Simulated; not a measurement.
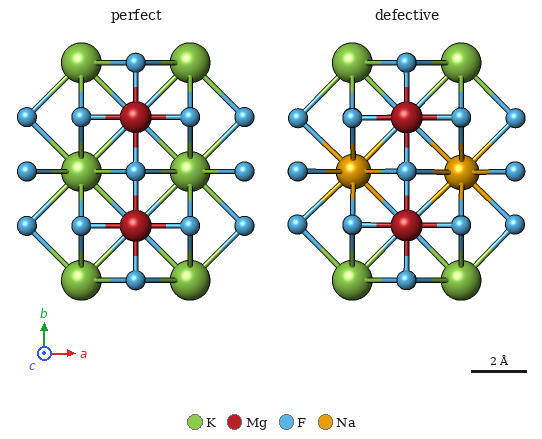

Left: perfect KMgF3. Right: the same region with a pair of point defects, after relaxing the atoms in a supercell of 40 sites. A ball-and-stick model of the atoms within 4.6 Å of one point, in a slice 4.2 Å thick across the line of sight, seen along the c axis.

Theory: DFT, PBEsol, PAW, plane waves. Settings: plane-wave cutoff 420 eV; k-point mesh 1 × 1 × 1; mesh shifted by (0.25, 0.25, 0.25); no spin polarisation. Fermi-Dirac smearing of 0.01 eV. The axes drawn are those of the host's conventional cell.

Question: What kind of defect was made?

Answer: Two potassium atoms are replaced by sodium, the two sites 4.0 Å apart.

The charge state of the cell is 0.

Question: How does the lattice respond?

Answer: One site: in the host the K atom has 12 F at 2.82 Å; the Na atom ends with 12 F at 2.72 to 2.87 Å. The other site: in the host the K atom has 12 F at 2.82 Å; the Na atom ends with 12 F at 2.72 to 2.88 Å. Of the host's atoms, a fluorine atom moves furthest from its site, by 0.06 Å. The Na atom itself moves about 0.07 Å from where it was put, the exact value depending on how a shift of the host is counted. The Na atom itself moves about 0.07 Å from where it was put, the exact value depending on how a shift of the host is counted.

Limits of the set-up: the periodic images lie only 8.0 Å apart, so the values are limited by the cell's size.

Cost: the PBEsol relaxation behind this (40 atoms in its input) took 13 s (wall time) on 7 threads of Arm Neoverse V2. Launch command: `dft run in.yaml --threads 7 --pin off --max-ram 13300MiB --runs-dir r --events-out ev --progress --plain`. The machine was shared, and the program was a development build.
